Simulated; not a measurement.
# O: single-point calculation

The run: single-point calculation of O (Fd-3m, 2 atoms in the cell). Method and program: DFT, PBEsol, all-electron LAPW, scalar-relativistic, no spin polarisation.

Its volume is 0.92 times that of the source entry. It belongs to a series of runs on one base structure; here: volume scaled by 0.92, LAPW.

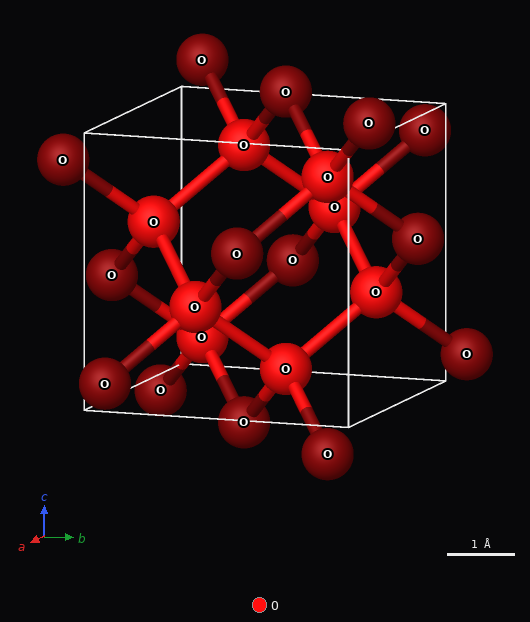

Fig. 1: The input geometry (ball-and-stick view of the cell 4 times as large as that of the calculation, set on its symmetry axes, seen slightly off an axis; neighbours outside the cell are drawn fainter). An atom can appear more than once, as a periodic image. Near neighbours in the periodic cell (some may lie outside the picture): O has 4 O at 1.83 Å.

The input
```yaml
crystal:
  lattice:
    - [0.0, 2.1101277794, 2.1101277794]
    - [2.1101277794, 0.0, 2.1101277794]
    - [2.1101277794, 2.1101277794, 0.0]
  atoms:
    - { symbol: O, position: [-0.125, -0.125, -0.125] }
    - { symbol: O, position: [0.125, 0.125, 0.125] }
kpoints:
  mp_grid: { grid: [14, 14, 14] }
scf:
  occupations: { method: fermi_dirac, width: 0.08 }
hamiltonian:
  xc: pbesol
  pseudopotentials: { kind: all_electron, lapw: { basis_error: 0.001 } }
output:
  forces: true
  stress: true
  eigenvalues: true
  populations: true
```

Hardware: 1 thread of Arm Neoverse V2, 112 GiB of memory available, shared host.

Command:
```bash
dft run input.yaml --threads 1 --pin off --max-ram 2048MiB --backend cpu --events-out ev --progress --plain --runs-dir out
```

Log
```
O: projections on atomic orbitals take those of the free atom 1s2 2s2 2p4, of charge +0.00 (hamiltonian.pseudopotentials.projection_atoms)
LAPW: plane waves up to 10.286 Å⁻¹, error target 1.0e-3 eV per atom; small_component_spin mean_spin; O in spheres of 0.914 Å, 8 of its electrons in bands, Dirac shells [] (how accurate: hamiltonian.pseudopotentials.lapw.basis_error, Limitations)
Engine: dft, aarch64-unknown-linux-gnu
Pseudopotentials: kind: all_electron
Pseudopotential: O, LAPW, valence charge 8, lapw/all_electron/scalar/gaussian/O, Koelling and Harmon's equation, gaussian nucleus
Functional definition: PBEsol
  exchange = pbesol_x
  correlation = pbesol_c
Crystal: 2 atoms, lattice volume = 18.791 Å³
Basis set: ecut = 403.1059821560399 eV, 331 PW (Γ), exchange–correlation at level 2
Bands: 12, of which v1, the nominal top of the filled ones, is band 8 counted from 1 (7 counted from 0)
Symmetry: 48 space group operations
Space group: Fd-3m (ITA 227), of the structure as read, at distance tolerance 2.7e-5 Å
k-points: 104 of 2744
Non-local potential: O, projectors of the file, none
Initial density: superposition of atomic densities (chi_scale 0.1, normalization cell)
Initial wavefunctions: plane waves of lowest kinetic energy (no species holds an atomic orbital)
Functional: x = pbesol(κ = 0.804, μ = 0.12345679012345678), c = pbesol(β = 0.046)
iter 1 solved again at ethr=9.94e-5 eV; its pass at ethr=1.00e-1 eV (dr2=1.59e-2 eV) is discarded
SCF iter   1: F=—  HF=-4074.728382 eV  |F-HF|=—  |Δ(HF+E_count)|=         —  Δρ=1.08e-2  dr2=1.60e-2  ethr=9.94e-5  ⟨swp⟩=3.0  Hψ=8616  notcnv=0
preconditioner: auto → LDOS  [metal: Δε(μ)=0.023 eV  Ē_g=16.668 eV  σ=0.080 eV  W_gap=0.07  n_scr=8 (ndim 8)  ℏωp=29.7 eV  f_vac=0.064  D(μ)=1.41/eV (n_scr^D=14)  β→1.0]
iter 2 solved again at ethr=3.06e-6 eV; its pass at ethr=9.94e-5 eV (dr2=4.90e-4 eV) is discarded
SCF iter   2: F=—  HF=-4074.724713 eV  |F-HF|=—  |Δ(HF+E_count)|=   3.67e-3  Δρ=1.87e-3  dr2=4.90e-4  ethr=3.06e-6  ⟨swp⟩=2.0  Hψ=6170  notcnv=0
SCF iter   3: F=—  HF=-4074.724675 eV  |F-HF|=—  |Δ(HF+E_count)|=         —  Δρ=3.57e-4  dr2=1.32e-5  ethr=3.06e-6  ⟨swp⟩=2.0  Hψ=3605  notcnv=0
the basis was enlarged: its passes take 1.9 MiB over the memory plan, 1 of 1 planned eigensolver slots
SCF iter   4: F=—  HF=-4074.724701 eV  |F-HF|=—  |Δ(HF+E_count)|=   2.62e-5  Δρ=1.98e-5  dr2=2.21e-8  ethr=8.23e-8  ⟨swp⟩=2.8  Hψ=3725  notcnv=0
SCF iter   5: F=-4074.724701 eV  HF=-4074.724701 eV  |F-HF|=3.98e-9  |Δ(HF+E_count)|=   1.90e-7  Δρ=3.78e-6  dr2=1.28e-9  ethr=1.38e-10  ⟨swp⟩=3.0  Hψ=4287  notcnv=0
SCF 1 converged in 5 iterations: F = -4074.724701 eV  dr2 = 1.28e-9
```

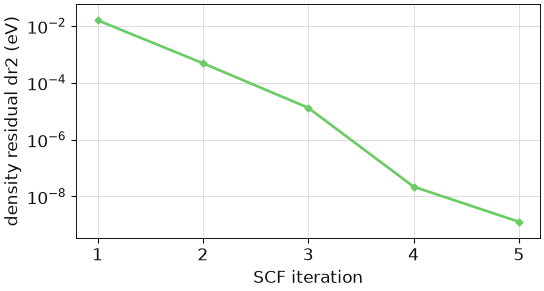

Fig. 2: Convergence of the self-consistent field: density residual dr2 against the SCF iteration. The residual falls at every step.

```
SCF converged after 5 iterations
Free energy (F): -4074.724701 eV
Harris-Foulkes:  -4074.724701 eV  (|F-HF|=3.98e-9)
Internal energy: -4074.695164 eV  (E = F + TS)
E sigma→0 (E₀):  -4074.709933 eV
Entropy (-TS):   -0.029537 eV (-14.769 meV/atom)
Fermi energy:    4.419788 eV
--- Per-component energies (eV) ---
  E_band       = -2063.887629
  E_kinetic    = 4071.329438
  E_xc         = -441.969159
  E_electrostatic = -7704.055443  (all electrons and nuclei)
  E_smearing   = -0.029537  (= −TS)
  E_closure    = 0.000000  (closes the sum)
  E_atoms      = -4068.039166  (free atoms, spherical and without spin; not in F)
  Σ components = -4074.724701   (vs F -4074.724701, Δ=0.00e0)
  Basis errors (estimates in eV, not in F): energy 4.1e-4 per atom: plane waves 4.1e-4 (2.5e-4 summed), levels above the bands 1.1e-108, relativity 5.4e-8, radial functions 4.0e-6, core shells 0.0e0; eigenvalues (radial functions only) 2.1e-4; not estimated: angular momenta, meshes, grids; target (lapw.basis_error) 1.0e-3; muffin-tin radii O 0.914 Å
--- Forces (eV/Å), atoms counted from 1 ---
  atom   1  O     -0.00000000     0.00000000    -0.00000000
  atom   2  O      0.00000000     0.00000000    -0.00000000
  max |Σ_I F_I| component: 7.63e-17 eV/Å
--- Stress (GPa, compression-positive) ---
       13.380637       0.000000       0.000000
        0.000000      13.380637       0.000000
        0.000000       0.000000      13.380637
  P = ⅓ Tr σ = 13.3806 GPa (133.806 kbar)
--- Band table (eV; the first three rows and the last of 104) ---
  k-point 0: bands = ["-502.2720", "-502.2720", "-18.3158", "-8.5659", "0.0108", "0.0108", "0.0108", "3.5744", "3.5744", "3.5744", "14.3077", "28.5510"]
  k-point 1: bands = ["-502.2720", "-502.2720", "-18.2454", "-8.7237", "-0.0639", "-0.0639", "-0.0353", "3.6499", "3.6617", "3.6617", "14.4913", "27.3982"]
  k-point 2: bands = ["-502.2720", "-502.2720", "-18.0384", "-9.1662", "-0.2553", "-0.2553", "-0.1881", "3.8868", "3.8868", "3.8994", "14.9827", "26.2784"]
  k-point 103: bands = ["-502.2720", "-502.2720", "-14.2357", "-14.2357", "-2.8026", "-2.8026", "2.8575", "2.8575", "6.0894", "6.0894", "17.8283", "17.8283"]
--- Löwdin populations: 2 sites ---
  site symbol       q [e]
     0      O      7.9898
     1      O      7.9898
  spilling = 0.001277 (of n_electrons = 16.000000)
```

Results in brief

| quantity | value |
| --- | --- |
| outcome | converged |
| space group (tolerance 0.01 Å) | Fd-3m (227) |
| electrons in bands (core shells apart) | 16 |
| free energy | −4074.7247 eV |
| Fermi energy | 4.420 eV |
| pressure | 13.38 GPa |
| largest force (length of the vector) | under 0.001 eV/Å |
| wall time | 7.3 s |
| peak memory | 0.29 GiB |

Remarks

The cell is under a pressure of 13.4 GPa at this level, so it is not at its equilibrium volume.
